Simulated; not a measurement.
**C2H5AlO2: molecular dynamics**

The plan is to follow the molecule's vibrations and see whether its bonds hold. The start is relaxed first. Runs: 400 steps of 0.25 fs under a Langevin thermostat at 300 K; 400 steps of 0.25 fs at constant energy, with velocities drawn for 1000 K. SMILES of the start: C=C[O][AlH][OH].

Method: RKS BHLYP-D4/6-31G*.

**1. The system as given**

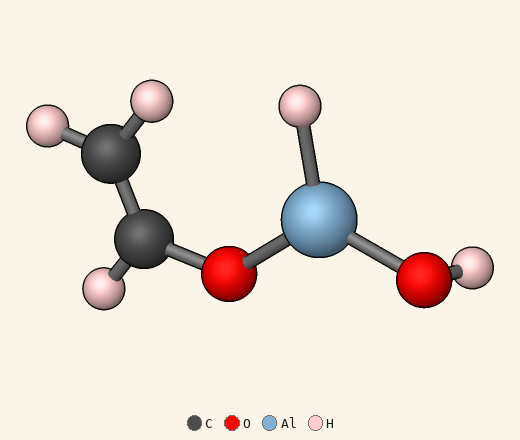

The starting structure, seen from a chosen angle (carbon dark grey, oxygen red, aluminium light blue, hydrogen pink).

Structure file:

```xyz
10

C    -1.0386   -1.5247    0.5571
C     0.2262   -1.4909    0.3374
O     0.9400   -0.3456   -0.0088
Al    0.4412    1.4240   -0.2347
O     1.5614    2.7284   -0.6907
H    -1.5954   -2.3849    0.7984
H    -1.6495   -0.5760    0.4724
H     0.7978   -2.4103    0.4251
H    -1.1744    1.7917   -0.0135
H     1.5743    2.7373   -1.6397
```

**2. Preparing the start**

input.yaml reads:

```yaml
crystal:
  periodic: [false, false, false]
  atoms:
    - { symbol: C, position_ang: [-1.0386, -1.5247, 0.5571] }
    - { symbol: C, position_ang: [0.2262, -1.4909, 0.3374] }
    - { symbol: O, position_ang: [0.94, -0.3456, -0.0088] }
    - { symbol: Al, position_ang: [0.4412, 1.424, -0.2347] }
    - { symbol: O, position_ang: [1.5614, 2.7284, -0.6907] }
    - { symbol: H, position_ang: [-1.5954, -2.3849, 0.7984] }
    - { symbol: H, position_ang: [-1.6495, -0.576, 0.4724] }
    - { symbol: H, position_ang: [0.7978, -2.4103, 0.4251] }
    - { symbol: H, position_ang: [-1.1744, 1.7917, -0.0135] }
    - { symbol: H, position_ang: [1.5743, 2.7373, -1.6397] }
basis:
  gaussian: { orbitals: "6-31G*" }
hamiltonian:
  xc: { name: BHLYP }
  dispersion: d4
relax:
  f_tol: 0.02
  max_steps: 40
scf:
  lower_state_search: "off"
output:
  orbitals: {}
```

The run is started by

```console
$ dft run input.yaml --threads 2 --pin off --max-ram 3072MiB --backend cpu --events-out ev --progress --plain --runs-dir out
```

Log, shortened:

```text
Warning: RAYON_NUM_THREADS=2 ignored (pool sized by the plan → 2); use --threads N
[...]
Functional definition: BHLYP
[...]
942 factors; integrals over basis functions are off by at most 6.3e-4 eV
[...]
mean field -12843.39790769 eV, -471.9861675397 hartree, gradient 8.3e-6 eV, S^2 0.000000; 0 other end points of the search recorded, 0 dependent functions left out
[...]
reference -12843.39808021 eV, -471.9861738800 hartree; 23, 23 occupied and 66, 66 virtual orbitals, 942 factors
relax step   1: F+E_penalty+E_count = -12843.60970300 eV  Δ(F+E_penalty+E_count) = +0.000e0 eV  max|allowed force component| = 3.420e0 eV/Å  Δτ_max = 0.0000 Å  (14 SCF iters, accepted)
[...]
relax step   3: F+E_penalty+E_count = -12844.32014797 eV  Δ(F+E_penalty+E_count) = -1.271e-1 eV  max|allowed force component| = 1.032e0 eV/Å  Δτ_max = 0.1311 Å  (20 SCF iters, accepted)
[...]
relax step   5: F+E_penalty+E_count = -12844.37542246 eV  Δ(F+E_penalty+E_count) = -5.527e-2 eV  max|allowed force component| = 4.575e-1 eV/Å  Δτ_max = 0.0676 Å  (20 SCF iters, accepted)
[...]
relax step   7: F+E_penalty+E_count = -12844.47629970 eV  Δ(F+E_penalty+E_count) = -6.384e-2 eV  max|allowed force component| = 5.705e-1 eV/Å  Δτ_max = 0.1494 Å  (21 SCF iters, accepted)
[...]
relax step   9: F+E_penalty+E_count = -12844.56360529 eV  Δ(F+E_penalty+E_count) = -1.981e-2 eV  max|allowed force component| = 6.955e-2 eV/Å  Δτ_max = 0.1218 Å  (20 SCF iters, accepted)
[...]
relax step  10: F+E_penalty+E_count = -12844.56633637 eV  Δ(F+E_penalty+E_count) = -2.731e-3 eV  max|allowed force component| = 3.493e-2 eV/Å  Δτ_max = 0.0822 Å  (21 SCF iters, accepted)
[...]
relax step  11: F+E_penalty+E_count = -12844.56390430 eV  Δ(F+E_penalty+E_count) = +2.432e-3 eV  max|allowed force component| = 2.815e-1 eV/Å  Δτ_max = 0.1955 Å  (20 SCF iters, rejected (line search))
[...]
942 factors; integrals over basis functions are off by at most 3.5e-4 eV
mean field -12844.35048410 eV, -472.0211740771 hartree, gradient 3.0e-6 eV, S^2 0.000000; 0 other end points of the search recorded, 0 dependent functions left out
[...]
reference -12844.35065522 eV, -472.0211803659 hartree; 23, 23 occupied and 66, 66 virtual orbitals, 942 factors
```

**3. The log goes on: start relaxed**

The log, continued, shortened:

```text
relax step  12: F+E_penalty+E_count = -12844.56493092 eV  Δ(F+E_penalty+E_count) = +1.405e-3 eV  max|allowed force component| = 2.105e-1 eV/Å  Δτ_max = 0.0978 Å  (21 SCF iters, rejected (line search))
[...]
relax step  14: F+E_penalty+E_count = -12844.56807884 eV  Δ(F+E_penalty+E_count) = -5.817e-4 eV  max|allowed force component| = 1.207e-1 eV/Å  Δτ_max = 0.0951 Å  (21 SCF iters, accepted)
[...]
relax step  16: F+E_penalty+E_count = -12844.57071507 eV  Δ(F+E_penalty+E_count) = -9.023e-4 eV  max|allowed force component| = 8.081e-2 eV/Å  Δτ_max = 0.0156 Å  (15 SCF iters, accepted)
[...]
relax step  18: F+E_penalty+E_count = -12844.57254832 eV  Δ(F+E_penalty+E_count) = -6.725e-4 eV  max|allowed force component| = 4.456e-2 eV/Å  Δτ_max = 0.0497 Å  (22 SCF iters, accepted)
[...]
Atom 1 at     0.193426    -1.265286     0.374533 Å, force    -0.000965     0.004439    -0.002294 eV/Å
Atom 2 at     0.740469    -0.149686    -0.140039 Å, force    -0.000583    -0.011371     0.005810 eV/Å
Atom 3 at     0.316705     1.500339    -0.090817 Å, force    -0.006663     0.001831     0.002801 eV/Å
Atom 4 at     1.184122     2.536959    -1.102657 Å, force    -0.000561     0.003062     0.002311 eV/Å
Atom 5 at    -1.429921    -2.507644     0.772148 Å, force    -0.000307     0.002364    -0.002301 eV/Å
Atom 6 at    -1.825376    -0.944264    -0.123599 Å, force    -0.003908    -0.001883    -0.001062 eV/Å
Atom 7 at     0.923407    -1.926103     0.819977 Å, force    -0.001397     0.000757    -0.000181 eV/Å
Atom 8 at    -0.795602     2.064761     0.845259 Å, force     0.005270    -0.001590    -0.003099 eV/Å
Atom 9 at     1.865973     2.223288    -1.691223 Å, force     0.001960     0.001654    -0.004587 eV/Å
Dipole moment:     0.114214    -0.161959    -0.018137 e Å
Checks for a lower state left out: stability, starts, cluster_reference, orbital_swaps, neighbouring_geometries, increment
```

Wall time 62 s (2 threads of Arm Neoverse N1, shared host); peak memory 0.17 GiB.

Step by step:

| step | energy from step 1 (eV) | largest force component (eV/Å) |
| --- | --- | --- |
| 1 | 0.0000 | 3.4203 |
| 2 | -0.5834 | 1.4311 |
| 3 | -0.7104 | 1.0323 |
| 4x | -0.7017 | 1.0340 |
| 5 | -0.7657 | 0.4575 |
| 6 | -0.8028 | 0.3518 |
| 7 | -0.8666 | 0.5705 |
| 8 | -0.9341 | 0.3512 |
| 9 | -0.9539 | 0.0696 |
| 10 | -0.9566 | 0.0349 |
| 11x | -0.9542 | 0.2815 |
| 12x | -0.9552 | 0.2105 |
| 13 | -0.9578 | 0.0299 |
| 14 | -0.9584 | 0.1207 |
| 15 | -0.9601 | 0.1227 |
| 16 | -0.9610 | 0.0808 |
| 17 | -0.9622 | 0.0498 |
| 18 | -0.9628 | 0.0446 |
| 19 | -0.9632 | 0.0657 |
| 20 | -0.9635 | 0.0364 |
| 21 | -0.9637 | 0.0114 |

Step 1 is the start. 3 steps were tried and not accepted (marked x).

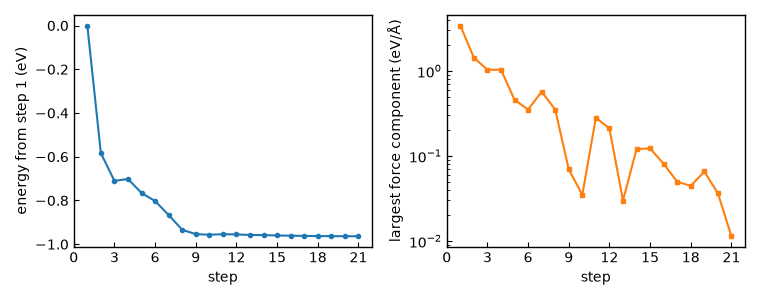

Energy and largest force along the relaxation.

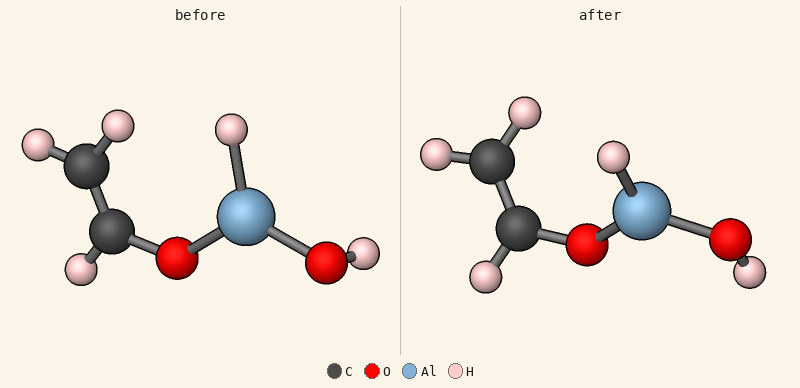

Before and after, at one scale.

After: Bond lengths: C1–C2 1.323 Å, C2–O3 1.345 Å, O3–Al4 1.704 Å, Al4–O5 1.688 Å, C1–H6 1.076 Å, C1–H7 1.079 Å, C2–H8 1.081 Å, Al4–H9 1.559 Å, O5–H10 0.954 Å. Angles: C1–C2–O3 125.7°, C1–C2–H8 121.3°, O3–C2–H8 113.0°, C2–C1–H6 120.2°, C2–C1–H7 122.0°, H6–C1–H7 117.8°, C2–O3–Al4 133.7°, O3–Al4–O5 116.7°, O3–Al4–H9 123.0°, O5–Al4–H9 120.3°, Al4–O5–H10 122.4°.

**4. Run 1**

400 steps of 0.25 fs under a Langevin thermostat at 300 K, from the relaxed start.

input.yaml reads:

```yaml
crystal:
  periodic: [false, false, false]
  atoms:
    - { symbol: C, position_ang: [-1.090202, -1.583362, 0.339418] }
    - { symbol: C, position_ang: [0.193426, -1.265286, 0.374533] }
    - { symbol: O, position_ang: [0.740469, -0.149686, -0.140039] }
    - { symbol: Al, position_ang: [0.316705, 1.500339, -0.090817] }
    - { symbol: O, position_ang: [1.184122, 2.536959, -1.102657] }
    - { symbol: H, position_ang: [-1.429921, -2.507644, 0.772148] }
    - { symbol: H, position_ang: [-1.825376, -0.944264, -0.123599] }
    - { symbol: H, position_ang: [0.923407, -1.926103, 0.819977] }
    - { symbol: H, position_ang: [-0.795602, 2.064761, 0.845259] }
    - { symbol: H, position_ang: [1.865973, 2.223288, -1.691223] }
basis:
  gaussian: { orbitals: "6-31G*" }
hamiltonian:
  xc: { name: BHLYP }
  dispersion: d4
md:
  timestep: 0.25
  n_steps: 400
  ensemble: nvt_langevin
  temperature: 300.0
  initial_velocities: maxwell_boltzmann
  seed: 826496
  friction: 0.001
scf:
  lower_state_search: "off"
```

The run is started by

```console
$ dft run input.yaml --threads 2 --pin off --max-ram 3072MiB --backend cpu --events-out ev --progress --plain --runs-dir out
```

Log, shortened:

```text
Warning: RAYON_NUM_THREADS=2 ignored (pool sized by the plan → 2); use --threads N
[...]
[... 1 set-up line as earlier in the session ...]
[...]
940 factors; integrals over basis functions are off by at most 3.3e-4 eV
[...]
mean field -12844.35885458 eV, -472.0214816866 hartree, gradient 3.4e-6 eV, S^2 0.000000; 0 other end points of the search recorded, 0 dependent functions left out
[...]
reference -12844.35902714 eV, -472.0214880281 hartree; 23, 23 occupied and 66, 66 virtual orbitals, 940 factors
md step     0: t =     0.00 fs  T =   270.0 K  F+E_penalty+E_count = -12844.57337667 eV  E_kin = 0.349002 eV  (15 SCF iters)
[...]
md step    25: t =     6.25 fs  T =    93.4 K  F+E_penalty+E_count = -12844.35396546 eV  E_kin = 0.120718 eV  (15 SCF iters)
[...]
md step    50: t =    12.50 fs  T =   159.5 K  F+E_penalty+E_count = -12844.44589181 eV  E_kin = 0.206142 eV  (15 SCF iters)
[...]
md step    75: t =    18.75 fs  T =   161.2 K  F+E_penalty+E_count = -12844.42079861 eV  E_kin = 0.208414 eV  (15 SCF iters)
[...]
md step    98: t =    24.50 fs  T =   137.1 K  F+E_penalty+E_count = -12844.39419398 eV  E_kin = 0.177189 eV  (15 SCF iters)
md step    99: t =    24.75 fs  T =   140.4 K  F+E_penalty+E_count = -12844.39796970 eV  E_kin = 0.181495 eV  (15 SCF iters)
```

**5. The output, continued: dynamics from the start**

The log, continued, shortened:

```text
md step   100: t =    25.00 fs  T =   141.0 K  F+E_penalty+E_count = -12844.40061549 eV  E_kin = 0.182321 eV  (15 SCF iters)
[...]
md step   132: t =    33.00 fs  T =   191.5 K  F+E_penalty+E_count = -12844.45427668 eV  E_kin = 0.247557 eV  (15 SCF iters)
[...]
md step   164: t =    41.00 fs  T =   133.4 K  F+E_penalty+E_count = -12844.35200904 eV  E_kin = 0.172459 eV  (15 SCF iters)
[...]
md step   196: t =    49.00 fs  T =   207.9 K  F+E_penalty+E_count = -12844.45354438 eV  E_kin = 0.268747 eV  (15 SCF iters)
[...]
md step   228: t =    57.00 fs  T =   113.5 K  F+E_penalty+E_count = -12844.33333002 eV  E_kin = 0.146773 eV  (15 SCF iters)
md step   229: t =    57.25 fs  T =   112.3 K  F+E_penalty+E_count = -12844.33449027 eV  E_kin = 0.145138 eV  (15 SCF iters)
```

**6. More of the same log: dynamics from the start**

The log, continued, shortened:

```text
md step   230: t =    57.50 fs  T =   115.7 K  F+E_penalty+E_count = -12844.33767350 eV  E_kin = 0.149535 eV  (15 SCF iters)
[...]
md step   256: t =    64.00 fs  T =   215.4 K  F+E_penalty+E_count = -12844.45842877 eV  E_kin = 0.278469 eV  (15 SCF iters)
[...]
md step   282: t =    70.50 fs  T =   120.5 K  F+E_penalty+E_count = -12844.33602852 eV  E_kin = 0.155790 eV  (15 SCF iters)
[...]
md step   308: t =    77.00 fs  T =   159.7 K  F+E_penalty+E_count = -12844.38389886 eV  E_kin = 0.206410 eV  (15 SCF iters)
[...]
md step   399: t =    99.75 fs  T =   121.7 K  F+E_penalty+E_count = -12844.35195648 eV  E_kin = 0.157251 eV  (15 SCF iters)
[...]
md step   400: t =   100.00 fs  T =   118.5 K  F+E_penalty+E_count = -12844.34951937 eV  E_kin = 0.153163 eV  (15 SCF iters)
Total energy: -12844.34968900 eV, -472.0211448579 hartree
[...]
Atom 1 at     0.163074    -1.372196     0.055304 Å, force     0.279130    -0.194718    -0.918112 eV/Å
Atom 2 at     0.642318    -0.239342    -0.507966 Å, force    -0.009065     0.123878     0.131079 eV/Å
Atom 3 at     0.326751     1.382089    -0.115973 Å, force    -1.274302    -0.223744     0.608767 eV/Å
Atom 4 at     1.290026     2.577627    -0.734086 Å, force     1.066339     0.419631    -0.554879 eV/Å
Atom 5 at    -1.553005    -2.407211     0.890365 Å, force     0.587476     0.062629    -0.404831 eV/Å
Atom 6 at    -1.756023    -0.701987     0.225719 Å, force    -0.018703    -0.367253     0.176209 eV/Å
Atom 7 at     0.933652    -2.113038     0.007356 Å, force     0.020850    -0.597301     0.614349 eV/Å
Atom 8 at    -0.902785     1.875550     0.722940 Å, force     0.077385    -0.164148     0.032793 eV/Å
Atom 9 at     2.078002     2.283326    -1.191206 Å, force     0.026839     0.291106    -0.094755 eV/Å
Dipole moment:     0.196072    -0.233540     0.015420 e Å
Checks for a lower state left out: stability, starts, cluster_reference, orbital_swaps, neighbouring_geometries, increment
```

It took 17 min on 2 threads of Arm Neoverse N1, shared host; peak memory 0.18 GiB.

**7. The trajectory**

One step in 16; energies are changes from step 0:

| time (fs) | T (K) | potential energy change (meV/atom) |
| --- | --- | --- |
| 0.0 | 270 | 0.0 |
| 4.0 | 173 | 12.4 |
| 8.0 | 80 | 22.8 |
| 12.0 | 148 | 14.0 |
| 16.0 | 202 | 9.7 |
| 20.0 | 160 | 16.0 |
| 24.0 | 135 | 18.9 |
| 28.0 | 151 | 15.9 |
| 32.0 | 183 | 12.3 |
| 36.0 | 174 | 15.8 |
| 40.0 | 132 | 21.9 |
| 44.0 | 159 | 18.6 |
| 48.0 | 205 | 12.7 |
| 52.0 | 163 | 17.7 |
| 56.0 | 126 | 22.6 |
| 60.0 | 157 | 18.5 |
| 64.0 | 215 | 11.5 |
| 68.0 | 147 | 20.3 |
| 72.0 | 118 | 24.9 |
| 76.0 | 161 | 18.1 |
| 80.0 | 188 | 15.6 |
| 84.0 | 134 | 21.2 |
| 88.0 | 139 | 18.5 |
| 92.0 | 198 | 12.3 |
| 96.0 | 161 | 16.9 |
| 100.0 | 118 | 22.4 |

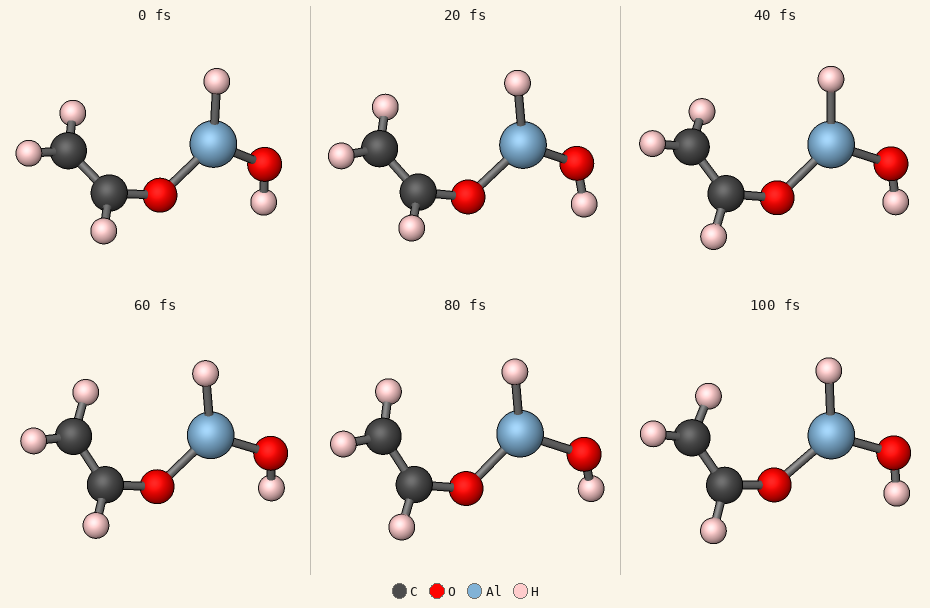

The system at six times, viewed from a chosen angle. Sticks join atoms within a bonding distance in each frame.

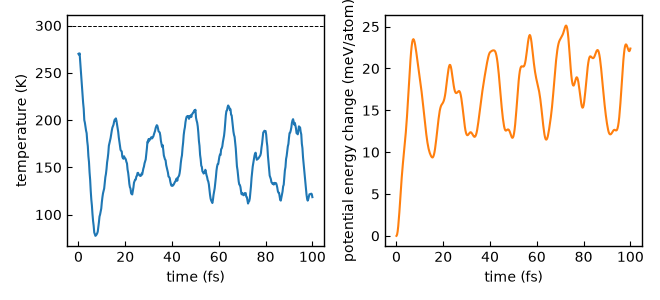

Time series of the run, each on its own scale. The dashed line is the set temperature.

**8. Positions and forces**

Positions (Å) and forces (eV/Å):

```xyz
10
time_fs=12.5 T=159 dE=0.1275
C    -1.119   -1.570    0.364    1.254   -0.284    0.279
C     0.170   -1.231    0.352   -0.131   -1.079   -0.476
O     0.747   -0.142   -0.178    0.049   -1.114   -0.030
Al    0.330    1.460   -0.093   -0.094    1.740   -0.264
O     1.200    2.569   -1.058   -0.135   -0.331    0.352
H    -1.393   -2.533    0.781   -0.039    0.343   -0.135
H    -1.855   -0.959   -0.081   -0.778    0.509   -0.168
H     0.906   -1.964    0.641    0.066    0.058    0.446
H    -0.823    1.914    0.843   -0.068    0.151    0.022
H     2.008    2.319   -1.504   -0.124    0.006   -0.024
10
time_fs=25.0 T=141 dE=0.1728
C    -1.125   -1.528    0.379   -0.648   -0.548    0.293
C     0.169   -1.293    0.284    0.317    0.489    0.895
O     0.761   -0.203   -0.227   -0.087    1.167   -0.152
Al    0.332    1.494   -0.103   -0.606   -1.940    0.546
O     1.206    2.579   -0.993    0.606    0.680   -0.389
H    -1.434   -2.461    0.824    0.051    0.065    0.072
H    -1.937   -0.868    0.119    0.282    0.121   -0.449
H     0.866   -1.941    0.808   -0.029   -0.210   -0.611
H    -0.883    1.872    0.805    0.087    0.153   -0.060
H     2.042    2.367   -1.398    0.026    0.024   -0.145
10
time_fs=37.5 T=152 dE=0.1869
C    -1.136   -1.516    0.413    0.291    1.437   -0.998
C     0.173   -1.323    0.275    0.473    0.373   -0.819
O     0.762   -0.200   -0.286   -0.881   -0.832    0.663
Al    0.312    1.453   -0.094    0.448    0.426   -0.549
O     1.253    2.616   -0.949   -0.335   -0.608    0.435
H    -1.558   -2.366    0.900   -0.058   -0.317   -0.054
H    -1.790   -0.767   -0.073    0.170   -0.637    0.858
H     0.904   -2.108    0.453   -0.139    0.363    0.457
H    -0.916    1.984    0.737    0.210   -0.154   -0.073
H     2.046    2.401   -1.440   -0.180   -0.051    0.080
10
time_fs=50.0 T=211 dE=0.1189
C    -1.107   -1.466    0.410    0.132   -0.635    0.106
C     0.202   -1.318    0.204   -1.897   -0.732    0.821
O     0.712   -0.226   -0.306    1.303    1.456   -0.742
Al    0.312    1.415   -0.111    0.160    0.890   -0.109
O     1.273    2.610   -0.876   -0.480   -0.622    0.293
H    -1.480   -2.396    0.810    0.009    0.101    0.062
H    -1.849   -0.705    0.180    0.348   -0.173   -0.086
H     0.915   -2.070    0.499    0.090   -0.148   -0.177
H    -0.886    1.954    0.740    0.055   -0.157    0.009
H     1.941    2.333   -1.493    0.279    0.019   -0.177
10
time_fs=62.5 T=189 dE=0.1382
C    -1.108   -1.492    0.416   -0.083   -1.219    0.656
C     0.167   -1.328    0.166    0.987    0.824   -0.427
O     0.736   -0.204   -0.368   -0.151   -1.281    0.216
Al    0.316    1.412   -0.134   -0.892   -0.597    0.950
O     1.268    2.566   -0.804    1.167    1.012   -1.276
H    -1.436   -2.437    0.841    0.004    0.404   -0.149
H    -1.808   -0.716    0.296   -0.819    0.619   -0.304
H     0.884   -2.099    0.391    0.154   -0.085   -0.176
H    -0.874    1.771    0.792   -0.136    0.158    0.065
H     1.890    2.386   -1.517   -0.232    0.164    0.444
10
time_fs=75.0 T=159 dE=0.1860
C    -1.117   -1.526    0.442    0.047    0.427   -0.449
C     0.156   -1.315    0.116    0.530   -1.272   -0.418
O     0.756   -0.239   -0.424   -0.889    0.757    0.144
Al    0.285    1.400   -0.115    1.054    0.153   -0.412
O     1.314    2.590   -0.790   -0.915   -0.244    0.521
H    -1.465   -2.444    0.873    0.337   -0.273   -0.026
H    -1.905   -0.835    0.203    0.038    0.414    0.208
H     0.880   -2.130    0.137   -0.332    0.109    0.596
H    -0.894    1.735    0.839   -0.030    0.151   -0.038
H     1.985    2.510   -1.453    0.160   -0.223   -0.127
10
time_fs=87.5 T=130 dE=0.1999
C    -1.106   -1.516    0.417   -0.021    0.736   -0.493
C     0.164   -1.379    0.048   -0.474    0.803    0.952
O     0.705   -0.251   -0.468    0.030    0.021    0.179
Al    0.293    1.392   -0.108    0.568    0.090   -0.327
O     1.316    2.598   -0.761   -0.318   -0.468    0.115
H    -1.327   -2.473    0.807   -0.687   -0.551    0.484
H    -1.896   -0.742    0.345    0.787   -0.841   -0.150
H     0.851   -2.167    0.362    0.126    0.332   -0.800
H    -0.913    1.854    0.776    0.074   -0.107   -0.048
H     2.046    2.393   -1.343   -0.084   -0.013    0.088
10
time_fs=100.0 T=118 dE=0.2239
C    -1.100   -1.556    0.389   -0.756    0.650    0.409
C     0.163   -1.372    0.055    0.279   -0.195   -0.918
O     0.642   -0.239   -0.508   -0.009    0.124    0.131
Al    0.327    1.382   -0.116   -1.274   -0.224    0.609
O     1.290    2.578   -0.734    1.066    0.420   -0.555
H    -1.553   -2.407    0.890    0.588    0.063   -0.405
H    -1.756   -0.702    0.226   -0.019   -0.367    0.176
H     0.934   -2.113    0.007    0.021   -0.597    0.614
H    -0.903    1.876    0.723    0.077   -0.164    0.033
H     2.078    2.283   -1.191    0.027    0.291   -0.095
```

Reading of run 1. Against a set 300 K the second half averages 156 K with a spread of 29 K; 18 meV/atom has gone into potential energy, and a thermostat that acts over some 1000 fs has not made it up in 100 fs. The bonds all hold.

**9. Run 2**

400 steps of 0.25 fs at constant energy, with velocities drawn for 1000 K, from the relaxed start.

Changes to input.yaml since step 4:

```diff
@@ -21,7 +21,6 @@
   n_steps: 400
-  ensemble: nvt_langevin
-  temperature: 300.0
+  ensemble: nve
+  temperature: 1000.0
   initial_velocities: maxwell_boltzmann
-  seed: 826496
-  friction: 0.001
+  seed: 267333
 scf:
```

The run is started by

```console
$ dft run input.yaml --threads 2 --pin off --max-ram 3072MiB --backend cpu --events-out ev --progress --plain --runs-dir out
```

Log, shortened:

```text
Warning: RAYON_NUM_THREADS=2 ignored (pool sized by the plan → 2); use --threads N
[...]
[... 1 set-up line as earlier in the session ...]
[...]
940 factors; integrals over basis functions are off by at most 3.3e-4 eV
[...]
mean field -12844.35885458 eV, -472.0214816866 hartree, gradient 3.4e-6 eV, S^2 0.000000; 0 other end points of the search recorded, 0 dependent functions left out
[...]
reference -12844.35902714 eV, -472.0214880281 hartree; 23, 23 occupied and 66, 66 virtual orbitals, 940 factors
md step     0: t =     0.00 fs  T =  1000.0 K  F+E_penalty+E_count = -12844.57337667 eV  E_kin = 1.034080 eV  conserved = -12843.53929668 eV  (15 SCF iters)
[...]
md step    20: t =     5.00 fs  T =   742.2 K  F+E_penalty+E_count = -12844.30606911 eV  E_kin = 0.767472 eV  conserved = -12843.53859680 eV  (23 SCF iters)
[...]
md step    40: t =    10.00 fs  T =   683.5 K  F+E_penalty+E_count = -12844.24552049 eV  E_kin = 0.706760 eV  conserved = -12843.53876007 eV  (23 SCF iters)
[...]
md step    60: t =    15.00 fs  T =   710.2 K  F+E_penalty+E_count = -12844.27288603 eV  E_kin = 0.734394 eV  conserved = -12843.53849173 eV  (23 SCF iters)
[...]
md step    78: t =    19.50 fs  T =   536.7 K  F+E_penalty+E_count = -12844.09289788 eV  E_kin = 0.555023 eV  conserved = -12843.53787460 eV  (16 SCF iters)
md step    79: t =    19.75 fs  T =   579.0 K  F+E_penalty+E_count = -12844.13690160 eV  E_kin = 0.598750 eV  conserved = -12843.53815143 eV  (16 SCF iters)
```

(Continued in part 2 of 2.)
